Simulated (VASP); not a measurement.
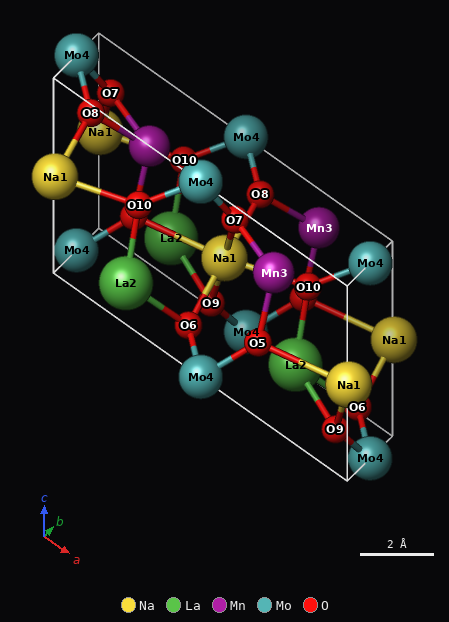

The input geometry (ball-and-stick view of the cell 2 times as large as that of the calculation, set on its symmetry axes, seen slightly off an axis; atoms are numbered from 1 in the order of the input). An atom can appear more than once, as a periodic image.

**Run report: NaLaMnMoO₆, geometry relaxation (part 1 of 5)**

- system: NaLaMnMoO₆ (10 atoms in the cell)
- method: Kohn-Sham DFT of a periodic cell, r2SCAN, VASP PAW PBE potentials, recommended (VASP 6.6.1)

The structure was built on a prototype by a generator; it need not be a known phase. The run did not end well. It belongs to a series of runs on one base structure; here: xc = r2SCAN.

INCAR:
```
  PREC = Accurate
  ENCUT = 600
  EDIFF = 1E-7
  ISMEAR = -1
  SIGMA = 0.05
  LREAL = False
  LASPH = True
  NELM = 150
  ALGO = Normal
  ISIF = 3
  LWAVE = False
  LCHARG = False
  ISPIN = 2
  MAGMOM = 0 0 4 1 0 0 0 0 0 0
  LORBIT = 11
  LMAXMIX = 6
  METAGGA = R2SCAN
  LMIXTAU = True
  IBRION = 2
  NSW = 60
  EDIFFG = -0.01
  KPAR = 4
```

KPOINTS:
```
regular mesh
0
Gamma
  6 6 6
```

POSCAR:
```
NaLaMnMoO6
1.0
    4.9777500000     -2.8814600000      0.0205500000
    4.9777500000      2.8814600000      0.0205500000
   -3.0608600000      0.0000000000      4.5978500000
Na La Mn Mo O
1 1 1 1 6
Direct
    0.9948200000      0.9948200000      0.4999400000
    0.7530700000      0.7530700000      0.7882500000
    0.2501600000      0.2501600000      0.1981100000
    0.4986700000      0.4986700000      0.9972200000
    0.3033800000      0.3033800000      0.6139600000
    0.3290200000      0.8285000000      0.8764900000
    0.1955800000      0.6363000000      0.1535400000
    0.6363000000      0.1955800000      0.1535400000
    0.8285000000      0.3290200000      0.8764900000
    0.7105000000      0.7105000000      0.3424600000
```

Hardware: 4 threads of Intel Xeon (Granite Rapids), 64 GiB of memory available, shared host.

Launch command:
```bash
cat potpaw_PBE.64/Na_pv/POTCAR potpaw_PBE.64/La/POTCAR potpaw_PBE.64/Mn_pv/POTCAR potpaw_PBE.64/Mo_sv/POTCAR potpaw_PBE.64/O/POTCAR > POTCAR
mpirun -np 4 vasp_std > vasp.out
```

OSZICAR:
```
N       E                     dE             d eps       ncg     rms          rms(c)
DAV:   1     0.114744090699E+04    0.11474E+04   -0.44855E+04 16687   0.256E+03
DAV:   2     0.903219693922E+02   -0.10571E+04   -0.97289E+03 14277   0.610E+02
DAV:   3    -0.149229199484E+03   -0.23955E+03   -0.22645E+03 17405   0.249E+02
DAV:   4    -0.175046350761E+03   -0.25817E+02   -0.24988E+02 22278   0.840E+01
DAV:   5    -0.176564129872E+03   -0.15178E+01   -0.14740E+01 24785   0.173E+01    0.589E+01
DAV:   6    -0.139688085430E+03    0.36876E+02   -0.12215E+02 19656   0.648E+01    0.230E+01
DAV:   7    -0.133279741041E+03    0.64083E+01   -0.18151E+01 21216   0.392E+01    0.142E+01
DAV:   8    -0.134762451742E+03   -0.14827E+01   -0.18848E+00 21115   0.866E+00    0.606E+00
DAV:   9    -0.134784735984E+03   -0.22284E-01   -0.40192E-01 22644   0.404E+00    0.188E+00
DAV:  10    -0.134806584082E+03   -0.21848E-01   -0.99921E-02 22288   0.209E+00    0.100E+00
DAV:  11    -0.134810520476E+03   -0.39364E-02   -0.25738E-02 20488   0.110E+00    0.357E-01
DAV:  12    -0.134811314042E+03   -0.79357E-03   -0.54440E-03 22344   0.554E-01    0.195E-01
DAV:  13    -0.134812715359E+03   -0.14013E-02   -0.19829E-03 20848   0.287E-01    0.986E-02
DAV:  14    -0.134812866379E+03   -0.15102E-03   -0.39078E-04 23863   0.139E-01    0.521E-02
DAV:  15    -0.134812902473E+03   -0.36093E-04   -0.18088E-04 20624   0.759E-02    0.189E-02
DAV:  16    -0.134812916842E+03   -0.14369E-04   -0.38777E-05 21836   0.361E-02    0.110E-02
DAV:  17    -0.134812922929E+03   -0.60867E-05   -0.16145E-05 25576   0.225E-02    0.781E-03
DAV:  18    -0.134813361052E+03   -0.43812E-03   -0.39682E-03 19650   0.249E-01    0.541E-02
DAV:  19    -0.134812894387E+03    0.46667E-03   -0.37732E-03 19008   0.259E-01    0.183E-02
DAV:  20    -0.134812924532E+03   -0.30145E-04   -0.31451E-04 25754   0.444E-02    0.755E-03
DAV:  21    -0.134812925837E+03   -0.13052E-05   -0.16281E-05 21400   0.151E-02    0.704E-03
DAV:  22    -0.134812925468E+03    0.36905E-06   -0.31153E-06 22509   0.751E-03    0.692E-03
DAV:  23    -0.134812925441E+03    0.27580E-07   -0.26146E-07 14136   0.299E-03
   1 F= -.13481293E+03 E0= -.13481293E+03  d E =-.134813E+03  mag=     5.0000
       N       E                     dE             d eps       ncg     rms          rms(c)
DAV:   1    -0.135617294235E+03   -0.80437E+00   -0.31035E+01 15466   0.414E+01    0.130E+01
DAV:   2    -0.134873143737E+03    0.74415E+00   -0.29531E+00 19398   0.155E+01    0.665E+00
DAV:   3    -0.134809826723E+03    0.63317E-01   -0.57177E-01 18640   0.404E+00    0.291E+00
DAV:   4    -0.134796565368E+03    0.13261E-01   -0.79522E-02 23360   0.201E+00    0.890E-01
DAV:   5    -0.134792202820E+03    0.43625E-02   -0.15109E-02 25368   0.103E+00    0.488E-01
DAV:   6    -0.134791748393E+03    0.45443E-03   -0.56297E-03 24504   0.450E-01    0.243E-01
DAV:   7    -0.134791614457E+03    0.13394E-03   -0.11644E-03 21840   0.249E-01    0.107E-01
DAV:   8    -0.134791698949E+03   -0.84492E-04   -0.17540E-03 23104   0.255E-01    0.570E-02
DAV:   9    -0.134791651072E+03    0.47877E-04   -0.10544E-03 21824   0.174E-01    0.276E-02
DAV:  10    -0.134791660116E+03   -0.90442E-05   -0.10255E-04 23466   0.355E-02    0.178E-02
DAV:  11    -0.134791654536E+03    0.55807E-05   -0.86912E-06 22093   0.142E-02    0.104E-02
DAV:  12    -0.134791660398E+03   -0.58627E-05   -0.19224E-05 23618   0.198E-02    0.431E-03
DAV:  13    -0.134791659044E+03    0.13539E-05   -0.12678E-05 20928   0.176E-02    0.307E-03
DAV:  14    -0.134791655121E+03    0.39237E-05   -0.18071E-05 19133   0.244E-02    0.317E-03
DAV:  15    -0.134791661461E+03   -0.63402E-05   -0.13317E-05 21680   0.126E-02    0.503E-03
DAV:  16    -0.134791658376E+03    0.30853E-05   -0.21642E-05 16650   0.176E-02    0.186E-03
DAV:  17    -0.134791658560E+03   -0.18462E-06   -0.16483E-06 16344   0.605E-03    0.161E-03
DAV:  18    -0.134791734732E+03   -0.76172E-04   -0.79066E-04 19464   0.113E-01    0.232E-02
DAV:  19    -0.134791653362E+03    0.81370E-04   -0.65540E-04 18671   0.106E-01    0.616E-03
DAV:  20    -0.134791658345E+03   -0.49831E-05   -0.39610E-05 19448   0.171E-02    0.363E-03
DAV:  21    -0.134791660197E+03   -0.18521E-05   -0.41553E-06 15300   0.853E-03    0.450E-03
DAV:  22    -0.134791658201E+03    0.19960E-05   -0.16949E-05 18096   0.185E-02    0.109E-03
DAV:  23    -0.134791658361E+03   -0.15981E-06   -0.13955E-06 18761   0.343E-03    0.874E-04
DAV:  24    -0.134791658371E+03   -0.95988E-08   -0.11786E-07 13088   0.130E-03
   2 F= -.13479166E+03 E0= -.13479166E+03  d E =0.212671E-01  mag=     5.0000
       N       E                     dE             d eps       ncg     rms          rms(c)
DAV:   1    -0.135091409391E+03   -0.29975E+00   -0.99340E+00 14747   0.238E+01    0.711E+00
DAV:   2    -0.134870771058E+03    0.22064E+00   -0.92431E-01 19234   0.945E+00    0.410E+00
DAV:   3    -0.134848595355E+03    0.22176E-01   -0.14973E-01 18357   0.201E+00    0.164E+00
DAV:   4    -0.134841722946E+03    0.68724E-02   -0.31404E-02 23060   0.117E+00    0.537E-01
DAV:   5    -0.134840945714E+03    0.77723E-03   -0.50223E-03 25584   0.577E-01    0.252E-01
DAV:   6    -0.134840778166E+03    0.16755E-03   -0.12903E-03 21930   0.210E-01    0.132E-01
DAV:   7    -0.134840790538E+03   -0.12372E-04   -0.29998E-04 25016   0.117E-01    0.533E-02
DAV:   8    -0.134840785311E+03    0.52267E-05   -0.25954E-04 22436   0.103E-01    0.259E-02
DAV:   9    -0.134840777615E+03    0.76962E-05   -0.38373E-05 20608   0.345E-02    0.112E-02
DAV:  10    -0.134840780037E+03   -0.24222E-05   -0.28707E-05 24329   0.346E-02    0.647E-03
DAV:  11    -0.134840780762E+03   -0.72469E-06   -0.47720E-06 23888   0.826E-03    0.490E-03
DAV:  12    -0.134840779710E+03    0.10523E-05   -0.32664E-06 22567   0.716E-03    0.398E-03
DAV:  13    -0.134840784475E+03   -0.47656E-05   -0.12407E-06 19552   0.732E-03    0.188E-03
DAV:  14    -0.134840895260E+03   -0.11078E-03   -0.10687E-03 16456   0.113E-01    0.266E-02
DAV:  15    -0.134840776163E+03    0.11910E-03   -0.96626E-04 16595   0.118E-01    0.786E-03
DAV:  16    -0.134840784166E+03   -0.80034E-05   -0.79481E-05 18960   0.201E-02    0.219E-03
DAV:  17    -0.134840784385E+03   -0.21853E-06   -0.31372E-06 17513   0.655E-03    0.180E-03
DAV:  18    -0.134840784462E+03   -0.76592E-07   -0.40727E-07 13672   0.209E-03
   3 F= -.13484078E+03 E0= -.13484078E+03  d E =-.278590E-01  mag=     5.0000
       N       E                     dE             d eps       ncg     rms          rms(c)
DAV:   1    -0.134863714075E+03   -0.22930E-01   -0.33200E+00 15236   0.112E+01    0.123E+00
DAV:   2    -0.134853233747E+03    0.10480E-01   -0.18053E-01 20905   0.348E+00    0.843E-01
DAV:   3    -0.134852542537E+03    0.69121E-03   -0.14258E-02 21525   0.762E-01    0.373E-01
DAV:   4    -0.134851830445E+03    0.71209E-03   -0.28445E-03 22537   0.353E-01    0.216E-01
DAV:   5    -0.134851662015E+03    0.16843E-03   -0.64858E-04 26296   0.192E-01    0.111E-01
DAV:   6    -0.134851708447E+03   -0.46431E-04   -0.23813E-04 20084   0.903E-02    0.334E-02
DAV:   7    -0.134851717314E+03   -0.88668E-05   -0.57027E-05 24544   0.547E-02    0.186E-02
DAV:   8    -0.134851720345E+03   -0.30312E-05   -0.18352E-05 23937   0.254E-02    0.715E-03
DAV:   9    -0.134851731066E+03   -0.10721E-04   -0.87127E-05 20501   0.496E-02    0.865E-03
DAV:  10    -0.134851718612E+03    0.12454E-04   -0.47899E-05 20191   0.349E-02    0.420E-03
DAV:  11    -0.134851719262E+03   -0.65031E-06   -0.37838E-06 23706   0.706E-03    0.356E-03
DAV:  12    -0.134851719585E+03   -0.32318E-06   -0.49393E-07 15303   0.258E-03    0.288E-03
DAV:  13    -0.134851720457E+03   -0.87228E-06   -0.43583E-06 20250   0.128E-02    0.211E-03
DAV:  14    -0.134851719873E+03    0.58391E-06   -0.31405E-06 20384   0.108E-02    0.486E-04
DAV:  15    -0.134851719879E+03   -0.52169E-08   -0.19991E-07 12937   0.263E-03
   4 F= -.13485172E+03 E0= -.13485172E+03  d E =-.109354E-01  mag=     5.0000
       N       E                     dE             d eps       ncg     rms          rms(c)
DAV:   1    -0.134874568989E+03   -0.22849E-01   -0.42709E+00 15266   0.128E+01    0.140E+00
DAV:   2    -0.134860685841E+03    0.13883E-01   -0.23019E-01 20159   0.393E+00    0.952E-01
DAV:   3    -0.134859738173E+03    0.94767E-03   -0.17126E-02 20241   0.824E-01    0.423E-01
DAV:   4    -0.134859097989E+03    0.64018E-03   -0.33971E-03 22920   0.381E-01    0.244E-01
DAV:   5    -0.134858849249E+03    0.24874E-03   -0.66709E-04 24344   0.225E-01    0.130E-01
DAV:   6    -0.134858952859E+03   -0.10361E-03   -0.74927E-04 21642   0.147E-01    0.394E-02
DAV:   7    -0.134858902289E+03    0.50570E-04   -0.33281E-04 21871   0.104E-01    0.225E-02
DAV:   8    -0.134858915163E+03   -0.12873E-04   -0.80445E-05 23087   0.339E-02    0.125E-02
DAV:   9    -0.134858917415E+03   -0.22520E-05   -0.88847E-06 23370   0.158E-02    0.725E-03
DAV:  10    -0.134858911935E+03    0.54799E-05   -0.88704E-06 21369   0.157E-02    0.387E-03
DAV:  11    -0.134858915342E+03   -0.34070E-05   -0.17791E-05 20479   0.233E-02    0.355E-03
DAV:  12    -0.134858942323E+03   -0.26982E-04   -0.32871E-04 19088   0.768E-02    0.140E-02
DAV:  13    -0.134858946706E+03   -0.43826E-05   -0.27850E-05 24236   0.142E-02    0.166E-02
DAV:  14    -0.134858944183E+03    0.25228E-05   -0.10779E-06 16848   0.388E-03    0.165E-02
DAV:  15    -0.134858975399E+03   -0.31215E-04   -0.48753E-05 15224   0.241E-02    0.220E-02
DAV:  16    -0.134858909045E+03    0.66354E-04   -0.38359E-04 16765   0.714E-02    0.826E-03
DAV:  17    -0.134858912920E+03   -0.38754E-05   -0.34047E-05 17864   0.149E-02    0.523E-03
DAV:  18    -0.134858916123E+03   -0.32028E-05   -0.44593E-06 16717   0.904E-03    0.641E-03
DAV:  19    -0.134858919917E+03   -0.37946E-05   -0.60355E-06 14496   0.819E-03    0.848E-03
DAV:  20    -0.134858925894E+03   -0.59768E-05   -0.84088E-06 15272   0.919E-03    0.112E-02
DAV:  21    -0.134858928670E+03   -0.27761E-05   -0.16288E-06 16568   0.392E-03    0.123E-02
DAV:  22    -0.134858930712E+03   -0.20416E-05   -0.61466E-07 14256   0.280E-03    0.129E-02
DAV:  23    -0.134858930037E+03    0.67442E-06   -0.73519E-08 10410   0.156E-03    0.128E-02
DAV:  24    -0.134858933716E+03   -0.36786E-05   -0.14145E-06 14664   0.443E-03    0.138E-02
DAV:  25    -0.134858937291E+03   -0.35751E-05   -0.14960E-06 15247   0.400E-03    0.149E-02
DAV:  26    -0.134858939203E+03   -0.19115E-05   -0.39144E-07 13929   0.213E-03    0.154E-02
DAV:  27    -0.134858935323E+03    0.38792E-05   -0.12233E-06 13056   0.431E-03    0.146E-02
DAV:  28    -0.134858930458E+03    0.48657E-05   -0.30943E-06 15065   0.557E-03    0.131E-02
DAV:  29    -0.134858929381E+03    0.10772E-05   -0.29967E-07 13711   0.187E-03    0.127E-02
DAV:  30    -0.134858923560E+03    0.58206E-05   -0.53415E-06 15268   0.809E-03    0.108E-02
DAV:  31    -0.134858921548E+03    0.20121E-05   -0.15985E-06 16831   0.379E-03    0.962E-03
DAV:  32    -0.134858917961E+03    0.35874E-05   -0.35170E-06 14279   0.670E-03    0.808E-03
DAV:  33    -0.134858916064E+03    0.18967E-05   -0.20662E-06 16141   0.446E-03    0.667E-03
DAV:  34    -0.134858914099E+03    0.19652E-05   -0.22916E-06 15468   0.547E-03    0.533E-03
DAV:  35    -0.134858912616E+03    0.14823E-05   -0.26325E-06 15189   0.536E-03    0.376E-03
DAV:  36    -0.134858912187E+03    0.42960E-06   -0.42450E-07 14304   0.245E-03    0.315E-03
DAV:  37    -0.134858912156E+03    0.31079E-07   -0.28644E-08 10275   0.116E-03
   5 F= -.13485891E+03 E0= -.13485891E+03  d E =-.181277E-01  mag=     5.0000
       N       E                     dE             d eps       ncg     rms          rms(c)
DAV:   1    -0.134924998907E+03   -0.66087E-01   -0.17106E+01 15272   0.256E+01    0.280E+00
DAV:   2    -0.134862873414E+03    0.62125E-01   -0.92900E-01 20146   0.782E+00    0.185E+00
DAV:   3    -0.134858722024E+03    0.41514E-02   -0.70562E-02 20602   0.170E+00    0.848E-01
DAV:   4    -0.134856519655E+03    0.22024E-02   -0.12332E-02 22973   0.732E-01    0.490E-01
DAV:   5    -0.134855602830E+03    0.91683E-03   -0.26780E-03 24688   0.448E-01    0.245E-01
DAV:   6    -0.134855840280E+03   -0.23745E-03   -0.11741E-03 22087   0.194E-01    0.693E-02
DAV:   7    -0.134855872737E+03   -0.32456E-04   -0.23360E-04 24426   0.105E-01    0.421E-02
DAV:   8    -0.134855865997E+03    0.67395E-05   -0.11390E-04 23333   0.823E-02    0.173E-02
DAV:   9    -0.134855870094E+03   -0.40967E-05   -0.59174E-05 20773   0.467E-02    0.894E-03
DAV:  10    -0.134855865682E+03    0.44117E-05   -0.73320E-06 23415   0.133E-02    0.438E-03
DAV:  11    -0.134855871524E+03   -0.58415E-05   -0.95168E-05 18744   0.406E-02    0.647E-03
DAV:  12    -0.134855891927E+03   -0.20404E-04   -0.29181E-04 19016   0.897E-02    0.124E-02
DAV:  13    -0.134855865100E+03    0.26827E-04   -0.24263E-04 18962   0.788E-02    0.247E-03
DAV:  14    -0.134855878860E+03   -0.13759E-04   -0.10284E-04 22032   0.413E-02    0.941E-03
DAV:  15    -0.134855867631E+03    0.11228E-04   -0.50004E-05 19573   0.298E-02    0.563E-03
DAV:  16    -0.134855872785E+03   -0.51537E-05   -0.14436E-05 16888   0.175E-02    0.747E-03
DAV:  17    -0.134855864622E+03    0.81635E-05   -0.41339E-05 17788   0.259E-02    0.243E-03
DAV:  18    -0.134855871291E+03   -0.66690E-05   -0.33755E-05 19248   0.267E-02    0.573E-03
DAV:  19    -0.134855924249E+03   -0.52958E-04   -0.27778E-04 20040   0.594E-02    0.194E-02
DAV:  20    -0.134855868054E+03    0.56194E-04   -0.27674E-04 18658   0.702E-02    0.872E-03
DAV:  21    -0.134855964229E+03   -0.96175E-04   -0.49292E-04 18784   0.926E-02    0.239E-02
DAV:  22    -0.134855885700E+03    0.78529E-04   -0.22087E-04 16022   0.631E-02    0.152E-02
DAV:  23    -0.134855963146E+03   -0.77445E-04   -0.20221E-04 16536   0.574E-02    0.250E-02
DAV:  24    -0.134855931317E+03    0.31828E-04   -0.29214E-05 17781   0.244E-02    0.228E-02
DAV:  25    -0.134855892394E+03    0.38923E-04   -0.83176E-05 17624   0.320E-02    0.156E-02
DAV:  26    -0.134855918987E+03   -0.26593E-04   -0.40680E-05 18632   0.302E-02    0.191E-02
DAV:  27    -0.134855867433E+03    0.51554E-04   -0.23488E-04 17165   0.575E-02    0.754E-03
DAV:  28    -0.134855885522E+03   -0.18088E-04   -0.56840E-05 15928   0.323E-02    0.111E-02
DAV:  29    -0.134855879567E+03    0.59548E-05   -0.39622E-06 14692   0.921E-03    0.100E-02
DAV:  30    -0.134855891004E+03   -0.11437E-04   -0.14302E-05 13330   0.144E-02    0.130E-02
DAV:  31    -0.134855890262E+03    0.74153E-06   -0.11605E-06 15420   0.343E-03    0.133E-02
DAV:  32    -0.134855886812E+03    0.34502E-05   -0.10317E-06 13678   0.418E-03    0.125E-02
DAV:  33    -0.134855889784E+03   -0.29724E-05   -0.76714E-07 12944   0.388E-03    0.131E-02
DAV:  34    -0.134855884668E+03    0.51159E-05   -0.23446E-06 13459   0.636E-03    0.120E-02
DAV:  35    -0.134855882064E+03    0.26048E-05   -0.16185E-06 16800   0.417E-03    0.108E-02
DAV:  36    -0.134855890569E+03   -0.85054E-05   -0.80930E-06 13947   0.106E-02    0.130E-02
DAV:  37    -0.134855887404E+03    0.31649E-05   -0.12246E-06 13900   0.464E-03    0.126E-02
DAV:  38    -0.134855889493E+03   -0.20886E-05   -0.38405E-07 12798   0.257E-03    0.130E-02
DAV:  39    -0.134855885808E+03    0.36850E-05   -0.12255E-06 12869   0.434E-03    0.122E-02
DAV:  40    -0.134855890727E+03   -0.49189E-05   -0.20945E-06 12866   0.586E-03    0.132E-02
DAV:  41    -0.134855877304E+03    0.13423E-04   -0.20355E-05 13195   0.168E-02    0.983E-03
DAV:  42    -0.134855879220E+03   -0.19158E-05   -0.17148E-06 14662   0.523E-03    0.987E-03
DAV:  43    -0.134855878519E+03    0.70135E-06   -0.27775E-07 13196   0.183E-03    0.949E-03
DAV:  44    -0.134855880188E+03   -0.16693E-05   -0.42579E-07 11737   0.274E-03    0.996E-03
DAV:  45    -0.134855884332E+03   -0.41438E-05   -0.27830E-06 13981   0.570E-03    0.114E-02
DAV:  46    -0.134855884624E+03   -0.29182E-06   -0.19255E-07 12392   0.129E-03    0.116E-02
DAV:  47    -0.134855880414E+03    0.42098E-05   -0.21948E-06 15591   0.617E-03    0.105E-02
DAV:  48    -0.134855882167E+03   -0.17530E-05   -0.45912E-07 12530   0.318E-03    0.108E-02
DAV:  49    -0.134855882022E+03    0.14473E-06   -0.17525E-08  9233   0.823E-04    0.108E-02
DAV:  50    -0.134855884025E+03   -0.20032E-05   -0.57424E-07 13242   0.290E-03    0.114E-02
DAV:  51    -0.134855882764E+03    0.12616E-05   -0.20595E-07 11636   0.210E-03    0.112E-02
DAV:  52    -0.134855881920E+03    0.84375E-06   -0.14055E-07 11198   0.142E-03    0.109E-02
DAV:  53    -0.134855882740E+03   -0.82035E-06   -0.81526E-08 10304   0.147E-03    0.110E-02
DAV:  54    -0.134855882847E+03   -0.10680E-06   -0.86611E-09  8097   0.580E-04    0.111E-02
DAV:  55    -0.134855883385E+03   -0.53797E-06   -0.60116E-08 10308   0.955E-04    0.112E-02
DAV:  56    -0.134855879351E+03    0.40337E-05   -0.23129E-06 16253   0.614E-03    0.101E-02
DAV:  57    -0.134855879607E+03   -0.25592E-06   -0.16058E-07 11633   0.168E-03    0.101E-02
DAV:  58    -0.134855878188E+03    0.14190E-05   -0.44990E-07 12842   0.279E-03    0.954E-03
DAV:  59    -0.134855878143E+03    0.44791E-07   -0.11277E-07 12202   0.165E-03
   6 F= -.13485588E+03 E0= -.13485588E+03  d E =-.150937E-01  mag=     5.0000
       N       E                     dE             d eps       ncg     rms          rms(c)
DAV:   1    -0.134882509191E+03   -0.26631E-01   -0.74580E+00 15356   0.169E+01    0.186E+00
```

The r2SCAN cell relaxation behind this (10 atoms in its input) was stopped at its time limit after 3.4 h of wall time on 4 MPI ranks of Intel Xeon 6975P-C (Granite Rapids). The machine was shared, so the time is rough.
